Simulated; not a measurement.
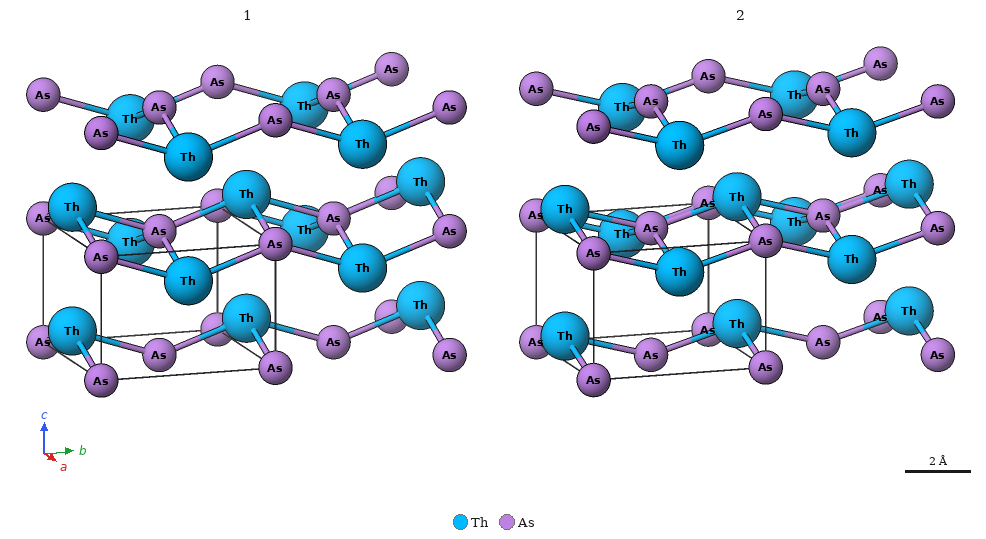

Two geometries of a crystal of ThAs (built on the PbO type) (coarse preliminary run), drawn at one scale. One is the start of a relaxation, the other its converged end. Style: ball-and-stick. Shown: the cell of the calculation, repeated 1 × 2 × 2 with one cell outlined, slightly off an axis.

Theory: DFT PBE, scalar-relativistic, plane waves, PAW. (plane-wave cutoff 420 eV; k-point mesh 4 × 4 × 4; occupations gaussian; smearing width 0.05 eV; no spin polarisation; cell relaxed at fixed volume; force threshold 0.04 eV/Å; at most 40 steps)

Which one is relaxed?

Answer. Structure 1 is the relaxed one. Case: volume 31.148 Å^3/atom. The energy falls by 23.8 meV per atom in 1 accepted move (2 points after the start). The largest force component goes from 0.38 to 0.0079 eV/Å. Pressure: −1.03 GPa at the start and −5.49 GPa at the end. At 1 point the geometry stayed and the basis and grid were re-selected for the new cell (energy shift of less than 0.05 meV per atom at most each time). The largest moves relative to the cell, 0.19 Å, are those of Th atoms. As stays in place. The drawn cell changes at constant volume: a = b 5.583 → 5.649 Å (+1.2 %), c 3.998 → 3.904 Å (−2.3 %). Among the contacts that change: As–Th 2.901 → 2.983 Å. Bond angles that change, for instance: As–Th–As 148.4° → 142.5°, Th–As–Th 148.4° → 142.5°. The space group stays P4/nmm (No. 129).

Limits of the set-up: the k-point mesh is coarse for a cell with partly filled bands.

Cost: the PBE fixed-volume relaxation behind this (4 atoms in its input) took 9.4 s of wall time on 2 threads of Arm Neoverse V2, with a peak memory of 0.43 GiB. The command was `dft run input.yaml --threads 2 --pin off --max-ram 3072MiB --backend cpu --events-out ev --progress --plain --runs-dir out`. The host was shared, and the program was a development build.
